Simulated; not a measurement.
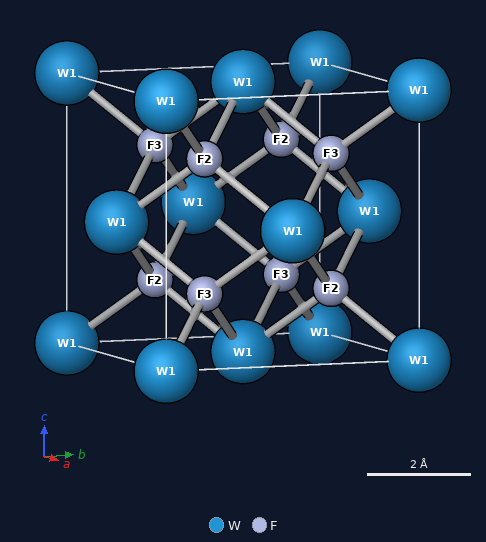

**Figure 1.** The starting structure (ball-and-stick view of the cell 4 times as large as that of the calculation, set on its symmetry axes, seen slightly off an axis; atoms are numbered from 1 in the order of the input). An atom can appear more than once, as a periodic image.

Run report: WF2, geometry relaxation

The run: geometry relaxation of WF2 (3 atoms in the cell). Method and program: DFT r2SCAN+U, scalar-relativistic, plane waves, PAW, Ueff = 6.2 eV on W d, no spin polarisation.

The structure was built on a prototype by a generator; it need not be a known phase. Figures and captions count atoms from 1; the log counts them from 0 in places.

## Input file
```yaml
crystal:
  lattice:
    - [0.0, 2.6485922821, 2.6485922821]
    - [2.6485922821, 0.0, 2.6485922821]
    - [2.6485922821, 2.6485922821, 0.0]
  atoms:
    - { symbol: W, position: [0.0, 0.0, 0.0] }
    - { symbol: F, position: [0.25, 0.25, 0.25] }
    - { symbol: F, position: [0.75, 0.75, 0.75] }
basis:
  ecutwfc: 500
kpoints:
  mp_grid: { grid: [10, 10, 10] }
hamiltonian:
  xc: r2scan
  hubbard: { sites: [{ species: W, l: d, u_eff: 6.2 }] }
scf:
  occupations: { method: gaussian, width: 0.02 }
output:
  forces: true
  stress: true
  eigenvalues: true
  write_density: true
  write_potential: true
  elf: true
  volumetric_format: npy
relax:
  adjacent_minimum: "off"
  f_tol: 0.01
  max_steps: 80
  cell: { stress_tol: 0.05 }
```

Run on 1 thread of Arm Neoverse N1, 24 GiB of memory available, shared host.

Launch command:
```bash
dft run input.yaml --threads 1 --pin off --max-ram 2560MiB --backend cpu --events-out ev --progress --plain --runs-dir out
```

## The program's output
```
W: projections on atomic orbitals take those of the free atom [Kr 4d10 4f14] 5s2 5p6 5d4 6s2, of charge +0.00 (hamiltonian.pseudopotentials.projection_atoms); the dataset's partial waves leave at most 6.5e-5 of an orbital's norm unspanned inside its sphere
F: projections on atomic orbitals take those of the free atom [He] 2s2 2p5, of charge +0.00 (hamiltonian.pseudopotentials.projection_atoms); the dataset's partial waves leave at most 1.6e-8 of an orbital's norm unspanned inside its sphere
Engine: dft, aarch64-unknown-linux-gnu
Pseudopotentials: kind: paw
Pseudopotential: W, paw, valence charge 14, recommended cutoff 500 eV (meta_gga), W.paw
Pseudopotential: F, paw, valence charge 7, recommended cutoff 500 eV (meta_gga), F.paw
Functional definition: r2SCAN
  parameter k0 = 0.174
  parameter k1 = 0.065
  parameter a1 = 4.9479
  exchange = r2scan_x(k0 = k0, k1 = k1, a1 = a1)
  correlation = r2scan_c
Crystal: 3 atoms, lattice volume = 37.160 Å³
Basis set: ecut = 500 eV, 941 PW (Γ), exchange–correlation on 120×120×120 points (64 copies of the dense FFT grid, shifted against one another)
Bands: 18, of which v1, the nominal top of the filled ones, is band 14 counted from 1 (13 counted from 0)
Symmetry: 48 space group operations
Space group: Fm-3m (ITA 225), of the structure as read, at distance tolerance 3.3e-5 Å
k-points: 47 of 1000
Non-local potential: W, projectors of the file, l = 0: 3, l = 1: 2, l = 2: 2, l = 3: 1
Non-local potential: F, projectors of the file, l = 0: 2, l = 1: 2, l = 2: 1
PAW form: soft (Blöchl's): semilocal exchange-correlation on the pseudo side does not see the compensation charge
PAW frozen core: W, regenerated for the run's functional (the file was generated under x = pbe(κ = 0.804, μ = 0.2195149727645171), c = pbe(β = 0.06672455060314922))
PAW frozen core: F, regenerated for the run's functional (the file was generated under x = pbe(κ = 0.804, μ = 0.2195149727645171), c = pbe(β = 0.06672455060314922))
PAW one-centre angular grid: W, 590 points (default); XC on 160 Gauss nodes
PAW one-centre angular grid: F, 302 points (default); XC on 160 Gauss nodes
Initial density: superposition of atomic densities (chi_scale 0.1, normalization cell, long waves kept (reshape's long-wave potential 0.00 eV rms))
Initial wavefunctions: pseudopotential atomic-orbital guess
Functional: x = r2scan, c = r2scan; τ floored in thin density (d = 2e-4 eV/Å³)
SCF iter   1: F=—  HF=-12006.063362 eV  |F-HF|=—  |Δ(HF+E_count)|=         —  Δρ=1.69e-1  dr2=8.38e0  dr2_τ=5.89e-1  ethr=3.10e-3  ⟨swp⟩=6.0  Hψ=3642  notcnv=0
preconditioner: auto → Kerker (q_TF=auto, 2.603 Å⁻¹)  [metal: Δε(μ)=0.017 eV  Ē_g=11.844 eV  σ=0.020 eV  W_gap=0.44  n_scr=14 (ndim 8)  ℏωp=27.2 eV  f_vac=0.012  D(μ)=0.44/eV (n_scr^D=0)]
SCF iter   2: F=—  HF=-12009.010491 eV  |F-HF|=—  |Δ(HF+E_count)|=    2.95e0  Δρ=8.10e-2  dr2=1.12e0  dr2_τ=1.68e-1  ethr=3.10e-3  ⟨swp⟩=3.0  Hψ=2035  notcnv=0
preconditioner: auto → none  [insulator: Δε(μ)=0.714 eV  Ē_g=9.936 eV  σ=0.020 eV  W_gap=1.00  n_scr=14 (ndim 8)  ℏωp=24.4 eV  f_vac=0.014  D(μ)=0.00/eV (n_scr^D=0)  ε∞_Penn≈7.0]
SCF iter   3: F=—  HF=-12011.001649 eV  |F-HF|=—  |Δ(HF+E_count)|=    1.99e0  Δρ=5.28e-2  dr2=6.32e-1  dr2_τ=6.54e-2  ethr=3.10e-3  ⟨swp⟩=2.3  Hψ=1531  notcnv=0
SCF iter   4: F=—  HF=-12010.953180 eV  |F-HF|=—  |Δ(HF+E_count)|=   4.85e-2  Δρ=4.31e-3  dr2=9.64e-3  dr2_τ=3.96e-3  ethr=2.26e-3  ⟨swp⟩=2.1  Hψ=1666  notcnv=0
SCF iter   5: F=—  HF=-12010.953246 eV  |F-HF|=—  |Δ(HF+E_count)|=   6.65e-5  Δρ=2.26e-3  dr2=7.22e-4  dr2_τ=2.49e-4  ethr=3.44e-5  ⟨swp⟩=3.0  Hψ=1788  notcnv=0
SCF iter   6: F=—  HF=-12010.954175 eV  |F-HF|=—  |Δ(HF+E_count)|=   9.29e-4  Δρ=1.12e-3  dr2=3.57e-4  dr2_τ=3.69e-5  ethr=2.58e-6  ⟨swp⟩=3.0  Hψ=1505  notcnv=0
SCF iter   7: F=—  HF=-12010.954180 eV  |F-HF|=—  |Δ(HF+E_count)|=   5.57e-6  Δρ=4.81e-4  dr2=8.57e-5  dr2_τ=4.94e-6  ethr=1.27e-6  ⟨swp⟩=2.0  Hψ=1265  notcnv=0
SCF iter   8: F=—  HF=-12010.954169 eV  |F-HF|=—  |Δ(HF+E_count)|=   1.16e-5  Δρ=2.57e-5  dr2=2.23e-7  dr2_τ=8.15e-9  ethr=3.06e-7  ⟨swp⟩=2.3  Hψ=1294  notcnv=0
SCF iter   9: F=-12010.954169 eV  HF=-12010.954169 eV  |F-HF|=3.15e-10  |Δ(HF+E_count)|=   7.52e-8  Δρ=1.89e-6  dr2=6.88e-10  dr2_τ=6.28e-10  ethr=3.57e-10  ⟨swp⟩=10.5  Hψ=6213  notcnv=0
SCF 1 converged in 9 iterations: F = -12010.954169 eV  dr2 = 6.88e-10
  greatest PAW one-centre occupation: 0.999 electrons in one spin orbital (limit 2), on the W atom at site 0 (counted from 0), in its partial waves of l = 0
relax step   1: F+E_penalty+E_count = -12010.95416895 eV  Δ(F+E_penalty+E_count) = +0.000e0 eV  max|allowed force component| = 6.168e-18 eV/Å  Δτ_max = 0.0000 Å  P = +0.070 GPa  Ω = 37.160 Å³  (9 SCF iters, dr2 threshold 1.00e-7 eV, accepted)
Crystal: 3 atoms, lattice volume = 37.179 Å³
Initial density: handed on by an earlier stage of this run
Initial wavefunctions: those handed on with the density
iter 1 solved again at ethr=6.43e-9 eV; its pass at ethr=3.10e-3 eV (dr2=1.80e-6 eV) is discarded
SCF iter   1: F=—  HF=-12010.954146 eV  |F-HF|=—  |Δ(HF+E_count)|=         —  Δρ=6.58e-5  dr2=1.90e-6  dr2_τ=8.13e-6  ethr=6.43e-9  ⟨swp⟩=2.0  Hψ=4461  notcnv=0
preconditioner: auto → none  [insulator: Δε(μ)=2.231 eV  Ē_g=15.572 eV  σ=0.020 eV  W_gap=1.00  n_scr=14 (ndim 8)  ℏωp=27.2 eV  f_vac=0.034  D(μ)=0.00/eV (n_scr^D=0)  ε∞_Penn≈4.1]
SCF iter   2: F=—  HF=-12010.954152 eV  |F-HF|=—  |Δ(HF+E_count)|=   6.06e-6  Δρ=5.74e-5  dr2=6.17e-7  dr2_τ=1.34e-7  ethr=6.43e-9  ⟨swp⟩=2.0  Hψ=1315  notcnv=0
SCF iter   3: F=—  HF=-12010.954152 eV  |F-HF|=—  |Δ(HF+E_count)|=   1.10e-7  Δρ=1.69e-5  dr2=4.53e-8  dr2_τ=1.19e-8  ethr=2.20e-9  ⟨swp⟩=2.0  Hψ=1195  notcnv=0
SCF iter   4: F=-12010.954152 eV  HF=-12010.954152 eV  |F-HF|=1.13e-9  |Δ(HF+E_count)|=   2.51e-8  Δρ=4.74e-6  dr2=3.80e-9  dr2_τ=9.83e-10  ethr=4.38e-11  ⟨swp⟩=7.8  Hψ=4647  notcnv=0
SCF 2 converged in 4 iterations: F = -12010.954152 eV  dr2 = 3.80e-9
relax step   2: F+E_penalty+E_count = -12010.95415223 eV  Δ(F+E_penalty+E_count) = +1.673e-5 eV  max|allowed force component| = 3.431e-17 eV/Å  Δτ_max = 0.0000 Å  P = +0.005 GPa  Ω = 37.179 Å³  energy of the carried Pulay correction = -2.107e-5 eV  (4 SCF iters, dr2 threshold 1.23e-8 eV, accepted)
Initial wavefunctions: pseudopotential atomic-orbital guess (no wavefunctions were taken with the density)
iter 1 solved again at ethr=1.01e-8 eV; its pass at ethr=3.10e-3 eV (dr2=2.82e-6 eV) is discarded
SCF iter   1: F=—  HF=-12010.954152 eV  |F-HF|=—  |Δ(HF+E_count)|=         —  Δρ=4.66e-6  dr2=3.45e-9  dr2_τ=9.07e-10  ethr=1.01e-8  ⟨swp⟩=4.0  Hψ=6421  notcnv=0
preconditioner: auto → none  [insulator: Δε(μ)=2.232 eV  Ē_g=15.571 eV  σ=0.020 eV  W_gap=1.00  n_scr=14 (ndim 8)  ℏωp=27.2 eV  f_vac=0.034  D(μ)=0.00/eV (n_scr^D=0)  ε∞_Penn≈4.1]
SCF iter   2: F=—  HF=-12010.954152 eV  |F-HF|=—  |Δ(HF+E_count)|=   2.65e-8  Δρ=2.42e-6  dr2=7.38e-10  dr2_τ=2.20e-10  ethr=1.23e-11  ⟨swp⟩=3.1  Hψ=1645  notcnv=0
SCF iter   3: F=—  HF=-12010.954152 eV  |F-HF|=—  |Δ(HF+E_count)|=  7.13e-10  Δρ=9.90e-7  dr2=2.07e-10  dr2_τ=3.53e-11  ethr=2.64e-12  ⟨swp⟩=2.3  Hψ=1420  notcnv=0
SCF iter   4: F=-12010.954152 eV  HF=-12010.954152 eV  |F-HF|=1.27e-11  |Δ(HF+E_count)|=  3.64e-12  Δρ=1.83e-7  dr2=9.11e-12  dr2_τ=1.39e-12  ethr=1.00e-12  ⟨swp⟩=4.7  Hψ=4212  notcnv=0
SCF 3 converged in 4 iterations: F = -12010.954152 eV  dr2 = 9.11e-12
relax step   3: F+E_penalty+E_count = -12010.95415223 eV  Δ(F+E_penalty+E_count) = -9.240e-10 eV  max|allowed force component| = 4.510e-17 eV/Å  Δτ_max = 0.0000 Å  P = +0.005 GPa  Ω = 37.179 Å³  stress off target by 4.63e-3 GPa  SCF on the basis re-selected at this cell (its energy is not comparable with the rows above)  (4 SCF iters)
```

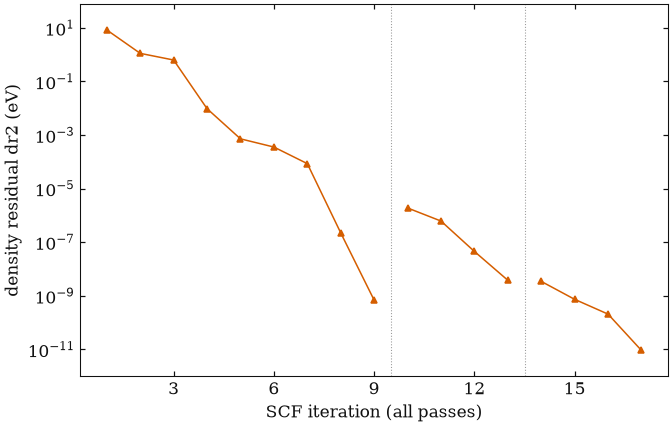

**Figure 2.** Convergence of the self-consistent field: density residual dr2 against the SCF iteration. The dotted lines part the SCF passes of the relaxation: geometry steps, rejected trials and re-solves on a re-selected basis. The passes take 9, 4 and 4 iterations.

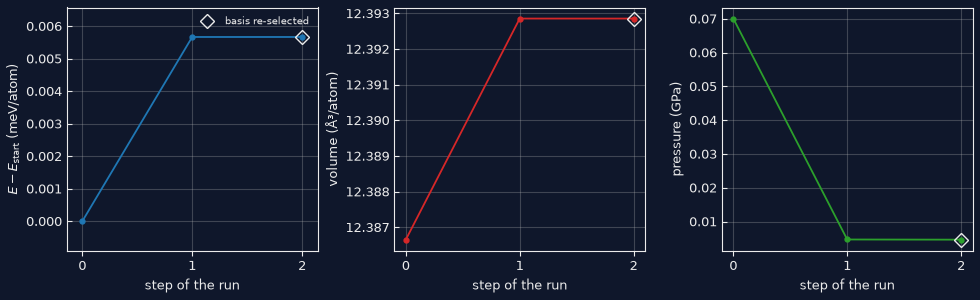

**Figure 3.** Progress of the relaxation, step by step (the first geometry is step 0 here and step 1 in the log). No atom moves by more than 0.005 Å. The cell stays as it was. The space group stays Fm-3m (No. 225). After 1 geometry step the energy has risen by next to nothing (0.0 meV per atom). All forces vanish by symmetry, so only the cell relaxes. Pressure: 0.07 GPa at the start and 0.00 GPa at the end. A last SCF at the same geometry on a re-selected plane-wave basis shifts the energy by next to nothing (0.0 meV per atom).

```
basis re-selected at this cell: Δ(F+E_penalty+E_count) = -9.240e-10 eV, ΔP = -0.000 GPa vs the last step (what re-selecting the basis moved, of the pressure what is left beyond the Pulay correction that the steps carried, after the strain that the cell walked since its last selection, with what the two solves' SCF thresholds leave and, on support functions, any second-order correction that the steps lacked; it is no measure of the basis error at this ecutwfc). This SCF's stress stands 4.63e-3 GPa from its target on what of the cell is left free (relax.cell.stress_tol is 5.00e-2 GPa) and its largest allowed force component is 4.51e-17 eV/Å (relax.f_tol is 1.00e-2 eV/Å): within both
SCF converged after 4 iterations
Free energy (F): -12010.954152 eV
Harris-Foulkes:  -12010.954152 eV  (|F-HF|=1.27e-11)
Internal energy: -12010.954152 eV  (E = F + TS)
E sigma→0 (E₀):  -12010.954152 eV
Fermi energy:    11.471051 eV
--- Per-component energies (eV) ---
  E_band       = -251.739116
  E_kinetic    = 870.793534
  E_local      = -1917.042888  (includes V_loc(G=0)·N_el)
  E_nonlocal   = 152.205284
  E_hartree    = 692.658923
  E_xc         = -404.870579
  E_vxc        = -485.862631  (∫ρ·V_xc dr)
  E_hubbard    = 1.639244  (on-site DFT+U / exact-exchange correction)
  E_vhub       = -10.883311  (the Hubbard potential's part of the band-sum identity)
  E_paw        = -9001.562749  (= ΣΔE_a)
  E_vpaw       = -274.959471  (= ΣTr[D̂ρ^β])
  E_aug_tail   = 0.001893  (compensation charges beyond the density's cutoff)
  E_vtau       = 28.690536  (kinetic-family band-sum trace: ∫τ·v_τ [+ j·A + Jᵃ·Aᵃ] dr)
  E_ewald      = -2404.126083
  E_core_change = -0.650732  (= ΣΔE_core)
  E_smearing   = -0.000000  (= −TS)
  E_closure    = 0.000000  (closes the sum)
  Σ components = -12010.954152   (vs F -12010.954152, Δ=0.00e0)
--- Forces (eV/Å), atoms counted from 1 ---
  atom   1  W     -0.00000000    -0.00000000     0.00000000
  atom   2  F      0.00000000     0.00000000     0.00000000
  atom   3  F     -0.00000000    -0.00000000    -0.00000000
  max |Σ_I F_I| component: 4.63e-18 eV/Å
--- Stress (GPa, compression-positive) ---
        0.004626       0.000000       0.000000
        0.000000       0.004626       0.000000
        0.000000       0.000000       0.004626
  P = ⅓ Tr σ = 0.0046 GPa (0.046 kbar)
--- Band table (eV; the first three rows and the last of 47) ---
  k-point 0: bands = ["-63.3106", "-26.9166", "-26.9166", "-26.9166", "-15.3375", "-14.2092", "3.7677", "3.7677", "3.7677", "5.8184", "5.8184", "5.8184", "9.4806", "9.4806", "12.5872", "18.3713", "18.3713", "18.3713"]
  k-point 1: bands = ["-63.3103", "-26.9279", "-26.9178", "-26.9178", "-15.2896", "-14.2248", "3.8127", "3.8127", "3.8484", "5.6277", "5.7044", "5.7044", "9.5738", "9.5738", "12.9445", "18.1943", "18.3230", "18.3230"]
  k-point 2: bands = ["-63.3088", "-26.9575", "-26.9209", "-26.9209", "-15.1573", "-14.2700", "3.9249", "3.9249", "4.0538", "5.1908", "5.4472", "5.4472", "9.7783", "9.7783", "13.8517", "17.7894", "18.2048", "18.2048"]
  k-point 46: bands = ["-63.3084", "-27.0070", "-26.9775", "-26.9504", "-14.5473", "-14.4781", "2.5641", "3.1985", "4.5528", "5.0625", "5.7843", "6.0767", "10.0377", "10.2783", "16.5724", "16.9921", "17.7583", "19.6688"]
Occupation matrices written to [file]
--- Relaxed structure (2 steps of the walk, 2 accepted, 1 SCFs on fresh bases) ---
  F+E_penalty+E_count = -12010.95415223 eV   max|allowed force component| = 4.510e-17 eV/Å   (the final SCF, on the basis selected at the relaxed cell)
  cell:  # Å, volume = 37.1786 Å³
    - [2.5476860164477947e-35, 2.6490337058383826, 2.6490337058383826]
    - [2.6490337058383826, 6.687675793175461e-35, 2.6490337058383826]
    - [2.6490337058383826, 2.6490337058383826, 1.592303760279872e-35]
  atoms:
    - { symbol: W, position: [2.8088782052827654e-36, -1.4202193172778024e-36, -2.8719990638284457e-36] }
    - { symbol: F, position: [0.25, 0.25, 0.25] }
    - { symbol: F, position: [0.75, 0.75, 0.75] }
```

## Trajectory as extended XYZ (Å, eV, eV/Å), 3 frames, from step=1 to step=3
```
3
Lattice="0.0000 2.6486 2.6486 2.6486 0.0000 2.6486 2.6486 2.6486 0.0000" Properties=species:S:1:pos:R:3:forces:R:3 step=1 energy=-12010.95417 pressure_GPa=0.07
W     0.0000    0.0000    0.0000    0.0000   0.0000   0.0000
F     1.3243    1.3243    1.3243    0.0000   0.0000   0.0000
F     3.9729    3.9729    3.9729    0.0000   0.0000   0.0000
3
Lattice="0.0000 2.6490 2.6490 2.6490 0.0000 2.6490 2.6490 2.6490 0.0000" Properties=species:S:1:pos:R:3:forces:R:3 step=2 energy=-12010.95415 pressure_GPa=0.00
W     0.0000    0.0000    0.0000    0.0000   0.0000   0.0000
F     1.3245    1.3245    1.3245    0.0000   0.0000   0.0000
F     3.9736    3.9736    3.9736    0.0000   0.0000   0.0000
3
Lattice="0.0000 2.6490 2.6490 2.6490 0.0000 2.6490 2.6490 2.6490 0.0000" Properties=species:S:1:pos:R:3:forces:R:3 step=3 energy=-12010.95415 pressure_GPa=0.00
W     0.0000    0.0000    0.0000    0.0000   0.0000   0.0000
F     1.3245    1.3245    1.3245    0.0000   0.0000   0.0000
F     3.9736    3.9736    3.9736    0.0000   0.0000   0.0000
```

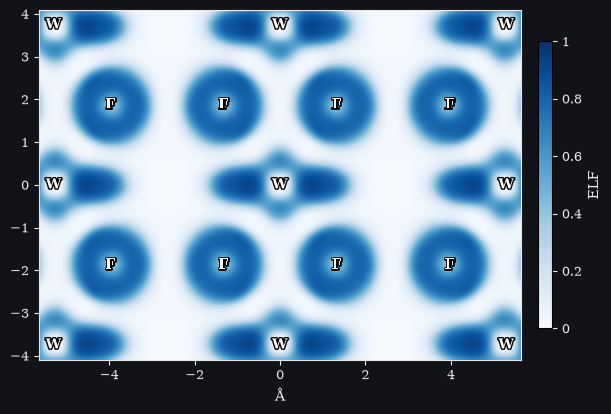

**Figure 4.** ELF on the (110) plane of the conventional cell. The section cuts through W and F sites. W–F (2.29 Å): the ELF peaks at about 0.85 in the valence shell of F, 0.7 Å from its nucleus, and drops to about 0 between the two atoms, which marks ionic bonding with no shared pair. The strong features right at W lie inside the PAW spheres (semicore, d or f shells) and say nothing about bonding. In a PAW calculation such maps are meaningful between the atoms, not at the nuclei.

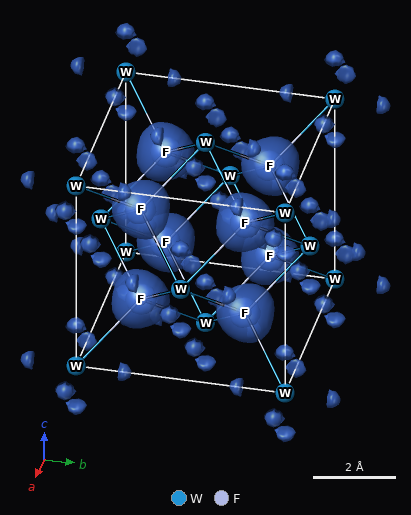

**Figure 5.** Isosurface of the ELF at 0.75 (blue), seen at an oblique angle. Core shells and regions of very low density are left out. Sticks mark near contacts. The outline is the cell set on symmetry axes. Values along the shortest contacts: W–F (2.29 Å): the ELF is about 0 at the midpoint (a largely ionic contact).

## Summary

- outcome: converged
- space group (tolerance 0.01 Å): Fm-3m (225)
- electrons treated: 28
- free energy: −12010.9542 eV
- Fermi energy: 11.471 eV
- gap on the k-point mesh: 2.23 eV
- pressure: 0.00 GPa
- final volume: 37.18 Å³
- largest force (length of the vector) at the end: under 0.001 eV/Å
- final cell: a = 3.746 Å, b = 3.746 Å, c = 3.746 Å, α = 60.00°, β = 60.00°, γ = 60.00°
- wall time: 29 s
- peak memory: 0.47 GiB

## Remarks

Spin–orbit coupling is left out, which matters for W.
